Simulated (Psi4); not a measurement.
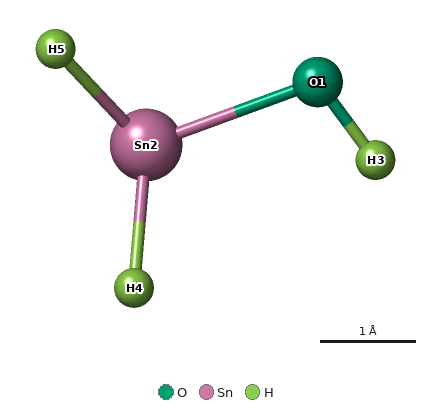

**Figure 1.** The structure (ball-and-stick view, seen on its broad side; atoms are numbered from 1 in the order of the input). Sticks mark near contacts. Bond lengths as drawn: H–O 1.04 Å, H–Sn 1.63 Å and O–Sn 2.00 Å.

SnH3O: frequency calculation

The run: frequency calculation of SnH3O, multiplicity 2. Method and program: TPSS/STO-3G, UKS, dispersion D3(BJ) (Psi4 1.11).

The geometry was optimised with TPSS/STO-3G.

Input file (h3osn_ase.py):
```python
import numpy as np
from ase.calculators.psi4 import Psi4
from ase.io import read
from ase.vibrations import Vibrations

mol = read('h3osn.xyz')
calc = Psi4(atoms=mol, method='tpss-d3bj2b', basis='STO-3G', memory='1600MB', num_threads=1, charge=0, multiplicity=2, label='calc', reference='uks')
calc.psi4.set_options({'scf_type': 'pk'})
mol.calc = calc

vib = Vibrations(mol, delta=0.01)
vib.run()
vib.summary()
```

File h3osn.xyz:
```
5
H3OSn
O      0.757781    -0.705117     0.888166
Sn     0.098676     0.305795    -0.709108
H      0.259486    -1.612351     0.801937
H     -1.510567     0.046777    -0.762402
H      0.382446     1.832495    -0.224744
```

Hardware: 1 thread of Intel Xeon (Sapphire Rapids), 16 GiB of memory available, shared host.

Launch command:
```bash
python h3osn_ase.py
```

What the program printed:
```
gradient() will perform analytic gradient computation.

   => Loading Basis Set <=

    Name: STO-3G
    Role: ORBITAL
    Keyword: BASIS

   => TPSS-D3(BJ): Empirical Dispersion <=

        s6 =       1.000000
        s8 =       1.943500
        a1 =       0.453500
        a2 =       4.475200

         ---------------------------------------------------------
                                   SCF
                              UKS Reference
                        1 Threads,   1525 MiB Core
         ---------------------------------------------------------

  ==> Geometry <==

    Molecular point group: c1
    Full point group: C1

    Geometry (in Angstrom), charge = 0, multiplicity = 2:

       Center              X                  Y                   Z               Mass
    ------------   -----------------  -----------------  -----------------  -----------------
         O            0.591666821224    -0.889799608621     1.399206518785    15.994914619570
         SN          -0.067438178776     0.121112391379    -0.198067481215   119.902201630000
         H            0.093371821224    -1.797033608621     1.312977518785     1.007825032230
         H           -1.676681178776    -0.137905608621    -0.251361481215     1.007825032230
         H            0.216331821224     1.647812391379     0.296296518785     1.007825032230

  Running in c1 symmetry.

  Rotational constants: A =      2.80993  B =      0.26812  C =      0.25590 [cm^-1]
  Rotational constants: A =  84239.55577  B =   8038.01297  C =   7671.62201 [MHz]
  Nuclear repulsion =  156.586019991481294

  Charge       = 0
  Multiplicity = 2
  Electrons    = 61
  Nalpha       = 31
  Nbeta        = 30

  ==> Algorithm <==

  SCF Algorithm Type is PK.
  DIIS enabled.
  MOM disabled.
  Fractional occupation disabled.
  Guess Type is SAD.
  Energy threshold   = 1.00e-08
  Density threshold  = 1.00e-08
  Integral threshold = 1.00e-12

  ==> Primary Basis <==

  Basis Set: STO-3G
    Blend: STO-3G
    Number of shells: 17
    Number of basis functions: 35
    Number of Cartesian functions: 37
    Spherical Harmonics?: true
    Max angular momentum: 2

  ==> DFT Potential <==

   => LibXC <=

    Version 7.1.2

   => Composite Functional: TPSS-D3BJ2B <=

    TPSS Meta-GGA XC Functional

    Deriv               =              1
    GGA                 =           TRUE
    Meta                =           TRUE

    Exchange Hybrid     =          FALSE
    MP2 Hybrid          =          FALSE

   => Exchange Functionals <=

    1.0000   XC_MGGA_X_TPSS

   => Correlation Functionals <=

    1.0000   XC_MGGA_C_TPSS

   => LibXC Density Thresholds  <==

    XC_MGGA_C_TPSS:  1.00E-15
    XC_MGGA_X_TPSS:  1.00E-15

   => Molecular Quadrature <=

    Radial Scheme          =       TREUTLER
    Pruning Scheme         =           NONE
    Nuclear Scheme         =       TREUTLER

    Blocking Scheme        =         OCTREE
    BS radius alpha        =              1
    Pruning alpha          =              1
    Radial Points          =             75
    Spherical Points       =            302
    Total Points           =         106804
    Total Blocks           =            854
    Max Points             =            256
    Max Functions          =             34
    Weights Tolerance      =       1.00E-15

  ==> Integral Setup <==

  Using in-core PK algorithm.
   Calculation information:
      Number of atoms:                   5
      Number of AO shells:              17
      Number of primitives:             51
      Number of atomic orbitals:        37
      Number of basis functions:        35

      Integral cutoff                 1.00e-12
      Number of threads:                 1

  Performing in-core PK
  Using 397530 doubles for integral storage.
  We computed 10878 shell quartets total.
  Whereas there are 11781 unique shell quartets.

  ==> DiskJK: Disk-Based J/K Matrices <==

    J tasked:                  Yes
    K tasked:                   No
    wK tasked:                  No
    Memory [MiB]:              970
    Schwarz Cutoff:          1E-12

  Cached 100.0% of DFT collocation blocks in 0.170 [GiB].

  Minimum eigenvalue in the overlap matrix is 2.9949193851E-01.
  Reciprocal condition number of the overlap matrix is 1.5661630218E-01.
    Using symmetric orthogonalization.

  ==> Pre-Iterations <==

  SCF Guess: Superposition of Atomic Densities via on-the-fly atomic UHF (no occupation information).

   -------------------------
    Irrep   Nso     Nmo
   -------------------------
     A         35      35
   -------------------------
    Total      35      35
   -------------------------

  ==> Iterations <==

                        Total Energy        Delta E     RMS |[F,P]|

   @UKS iter SAD: -6038.59945218970097   -6.03860e+03   0.00000e+00
   @UKS iter   1: -6040.63359762248820   -2.03415e+00   1.77209e-02 DIIS/ADIIS
   @UKS iter   2: -6039.86346988274909    7.70128e-01   2.00944e-02 DIIS/ADIIS
   @UKS iter   3: -6040.79298269385345   -9.29513e-01   1.30855e-02 DIIS/ADIIS
   @UKS iter   4: -6040.94242883022889   -1.49446e-01   6.70914e-03 DIIS/ADIIS
   @UKS iter   5: -6041.00060607730575   -5.81772e-02   2.13121e-03 DIIS/ADIIS
   @UKS iter   6: -6041.00491062632773   -4.30455e-03   9.10158e-04 DIIS/ADIIS
   @UKS iter   7: -6041.00581081880409   -9.00192e-04   2.74168e-04 DIIS/ADIIS
   @UKS iter   8: -6041.00589895682151   -8.81380e-05   1.87755e-05 DIIS
   @UKS iter   9: -6041.00589945629054   -4.99469e-07   9.10880e-06 DIIS
   @UKS iter  10: -6041.00589954685256   -9.05620e-08   1.36161e-06 DIIS
   @UKS iter  11: -6041.00589954991847   -3.06591e-09   2.95066e-07 DIIS
   @UKS iter  12: -6041.00589955008400   -1.65528e-10   8.17767e-08 DIIS
   @UKS iter  13: -6041.00589955009400   -1.00044e-11   8.62747e-09 DIIS
  Energy and wave function converged.

  ==> Post-Iterations <==

   Electrons on quadrature grid:
      Nalpha   =   31.0000039881 ; deviation = 3.988e-06
      Nbeta    =   30.0000029358 ; deviation = 2.936e-06
      Ntotal   =   61.0000069239 ; deviation = 6.924e-06

   @Spin Contamination Metric:   1.190098181E-03
   @S^2 Expected:                7.500000000E-01
   @S^2 Observed:                7.511900982E-01
   @S   Expected:                5.000000000E-01
   @S   Observed:                5.000000000E-01

    Orbital Energies [Eh]
    ---------------------

    Alpha Occupied:

       1A   -1017.641439     2A   -148.150828     3A   -140.896090
       4A   -140.895807     5A   -140.895771     6A    -27.123628
       7A    -24.477383     8A    -24.475988     9A    -24.475681
      10A    -18.609308    11A    -16.632686    12A    -16.632192
      13A    -16.631644    14A    -16.631296    15A    -16.630759
      16A     -3.866867    17A     -2.778919    18A     -2.775224
      19A     -2.774467    20A     -0.831268    21A     -0.444822
      22A     -0.438694    23A     -0.416836    24A     -0.413660
      25A     -0.411652    26A     -0.350558    27A     -0.292063
      28A     -0.210899    29A     -0.173118    30A     -0.133631
      31A     -0.058483

    Alpha Virtual:

      32A      0.154623    33A      0.290093    34A      0.294060
      35A      0.330688

    Beta Occupied:

       1A   -1017.641036     2A   -148.150581     3A   -140.895837
       4A   -140.895578     5A   -140.895348     6A    -27.123229
       7A    -24.476909     8A    -24.475482     9A    -24.475401
      10A    -18.605308    11A    -16.632248    12A    -16.631588
      13A    -16.631362    14A    -16.630955    15A    -16.630416
      16A     -3.865547    17A     -2.777664    18A     -2.774323
      19A     -2.771969    20A     -0.819055    21A     -0.443014
      22A     -0.436706    23A     -0.414885    24A     -0.412021
      25A     -0.410087    26A     -0.341401    27A     -0.283244
      28A     -0.201660    29A     -0.155513    30A     -0.106269

    Beta Virtual:

      31A     -0.003421    32A      0.172351    33A      0.303332
      34A      0.317097    35A      0.340990

    Final Occupation by Irrep:
              A
    DOCC [    30 ]
    SOCC [     1 ]
    NA   [    31 ]
    NB   [    30 ]

  @UKS Final Energy: -6041.00589955009400

   => Energetics <=

    Nuclear Repulsion Energy =            156.5860199914812938
    One-Electron Energy =               -8665.1955982404924725
    Two-Electron Energy =                2638.6848365756900421
    DFT Exchange-Correlation Energy =    -171.0781955605116025
    Empirical Dispersion Energy =          -0.0029623162604414
    VV10 Nonlocal Energy =                  0.0000000000000000
    Total Energy =                      -6041.0058995500940000

  UHF NO Occupations:
  HONO-2 :   29  A 1.9999465
  HONO-1 :   30  A 1.9994863
  HONO-0 :   31  A 1.0000000
  LUNO+0 :   32  A 0.0005137
  LUNO+1 :   33  A 0.0000535
  LUNO+2 :   34  A 0.0000212
  LUNO+3 :   35  A 0.0000068

Computation Completed

Properties will be evaluated at   0.000000,   0.000000,   0.000000 [a0]

Properties computed using the SCF density matrix

 Multipole Moments:

 ------------------------------------------------------------------------------------
     Multipole            Electronic (a.u.)      Nuclear  (a.u.)        Total (a.u.)
 ------------------------------------------------------------------------------------

 L = 1.  Multiply by 2.5417464519 to convert [e a0] to [Debye]
 Dipole X            :         -0.1749048           -0.0104916           -0.1853963
 Dipole Y            :          2.1833020           -2.5509491           -0.3676471
 Dipole Z            :         -5.2395716            5.0043550           -0.2352166
 Magnitude           :                                                    0.4741973

 ------------------------------------------------------------------------------------

	total time  =          8 seconds =       0.13 minutes

         ------------------------------------------------------------
                                   SCF GRAD
         ------------------------------------------------------------

  ==> Geometry <==

    Molecular point group: c1
    Full point group: C1

    Geometry (in Angstrom), charge = 0, multiplicity = 2:

       Center              X                  Y                   Z               Mass
    ------------   -----------------  -----------------  -----------------  -----------------
         O            0.591666821224    -0.889799608621     1.399206518785    15.994914619570
         SN          -0.067438178776     0.121112391379    -0.198067481215   119.902201630000
         H            0.093371821224    -1.797033608621     1.312977518785     1.007825032230
         H           -1.676681178776    -0.137905608621    -0.251361481215     1.007825032230
         H            0.216331821224     1.647812391379     0.296296518785     1.007825032230

  Nuclear repulsion =  156.586019991481294

  ==> Basis Set <==

  Basis Set: STO-3G
    Blend: STO-3G
    Number of shells: 17
    Number of basis functions: 35
    Number of Cartesian functions: 37
    Spherical Harmonics?: true
    Max angular momentum: 2

  ==> DirectJKGrad: Integral-Direct SCF Gradients <==

    Gradient:                    1
    J tasked:                  Yes
    K tasked:                   No
    wK tasked:                  No
    Integrals threads:           1
    Schwarz Cutoff:          1E-12

  ==> DFT Potential <==

   => LibXC <=

    Version 7.1.2

   => Composite Functional: TPSS-D3BJ2B <=

    TPSS Meta-GGA XC Functional

    Deriv               =              1
    GGA                 =           TRUE
    Meta                =           TRUE

    Exchange Hybrid     =          FALSE
    MP2 Hybrid          =          FALSE

   => Exchange Functionals <=

    1.0000   XC_MGGA_X_TPSS

   => Correlation Functionals <=

    1.0000   XC_MGGA_C_TPSS

   => LibXC Density Thresholds  <==

    XC_MGGA_C_TPSS:  1.00E-15
    XC_MGGA_X_TPSS:  1.00E-15

   => Molecular Quadrature <=

    Radial Scheme          =       TREUTLER
    Pruning Scheme         =           NONE
    Nuclear Scheme         =       TREUTLER

    Blocking Scheme        =         OCTREE
    BS radius alpha        =              1
    Pruning alpha          =              1
    Radial Points          =             75
    Spherical Points       =            302
    Total Points           =         106804
    Total Blocks           =            854
    Max Points             =            256
    Max Functions          =             34
    Weights Tolerance      =       1.00E-15

  -Total Gradient:
     Atom            X                  Y                   Z
    ------   -----------------  -----------------  -----------------
       1        0.000130033492     0.000099130311    -0.000001012396
       2       -0.000143811060    -0.000954314407    -0.000696995522
       3       -0.000102614758     0.000162925107     0.000016896234
       4        0.000045088072    -0.000129779298    -0.000087562251
       5        0.000319860488     0.000608658230     0.000456081570

	total time  =          1 seconds =       0.02 minutes
```

Standard output:
```
---------------------
  #    meV     cm^-1
---------------------
  0    2.8i     22.6i
  1    1.4i     11.1i
  2    0.4i      3.6i
  3    0.1i      1.1i
  4    0.4       3.0
  5    1.1       8.7
  6   49.0     395.3
  7   69.0     556.4
  8   73.3     591.1
  9   75.9     612.2
 10   98.2     791.9
 11  133.3    1075.1
 12  245.1    1976.6
 13  251.8    2030.9
 14  442.8    3571.1
---------------------
Zero-point energy: 0.720 eV
```

Key numbers:

```tsv
quantity	value
outcome	converged
total energy	−6041.005904 hartree
dispersion energy	−0.002962 hartree
basis functions	35
⟨S²⟩	0.751
dipole moment	1.20 D
wall time	5.1 min
peak memory	0.85 GiB
```
